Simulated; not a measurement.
```yaml
atoms:
  - { symbol: B, position_ang: [-0.6887, -0.6226, -0.4973] }
  - { symbol: Cl, position_ang: [-0.5978, -0.5864, 1.4512] }
  - { symbol: Cl, position_ang: [-0.0854, -2.1340, -1.1696] }
  - { symbol: Cl, position_ang: [-2.1617, 0.1186, -1.1146] }
  - { symbol: B, position_ang: [0.6652, 0.5996, 0.5542] }
  - { symbol: H, position_ang: [0.2849, 0.2796, -0.6918] }
  - { symbol: Cl, position_ang: [0.2537, 2.2990, 0.7615] }
  - { symbol: Cl, position_ang: [2.3298, 0.0462, 0.7064] }
```

The product side of a reaction path; geometry: PBE0-D4/def2-TZVP.

Method: RKS PBE0-D4/def2-TZVPP.

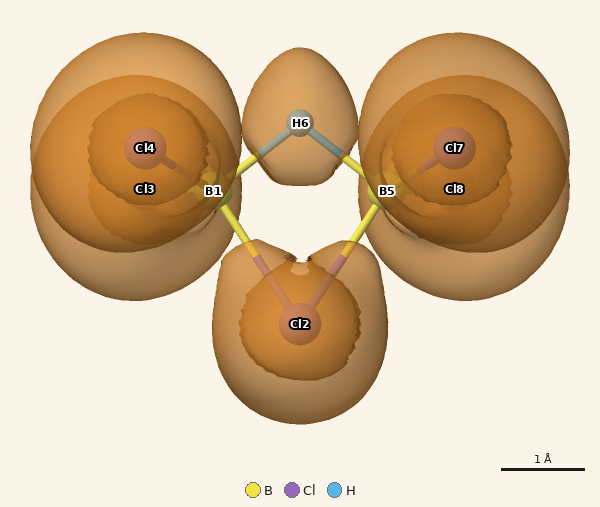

B$_{2}$Cl$_{5}$H. Isosurface of the electron localisation function at 0.75 (orange), seen from one side. Only the valence region is drawn (cores and ρ < 0.01 e/Å³ removed).

Where are the electrons localised?

Answer. The surface consists of one region around a hydrogen nucleus and five regions on Cl in which the atom's valence shell and bonds are merged.

Values along some short contacts:
B–Cl (1.76 Å): the ELF peaks at about 0.90 between the atoms (a shared but strongly polarised pair). B–H (1.34 Å): the ELF climbs to about 1 towards the hydrogen, as it does in any bond to H.

Timing: the PBE0-D4/def2-TZVPP run behind this (8 atoms in its input) took 7.5 s of wall time on 8 threads of Intel Xeon at 2.5 GHz. Launch command: `dft run in.yaml --threads 8 --pin off --events-out ev --progress --plain --max-ram 19148MiB`. The host was shared with other jobs. The program was a development build.
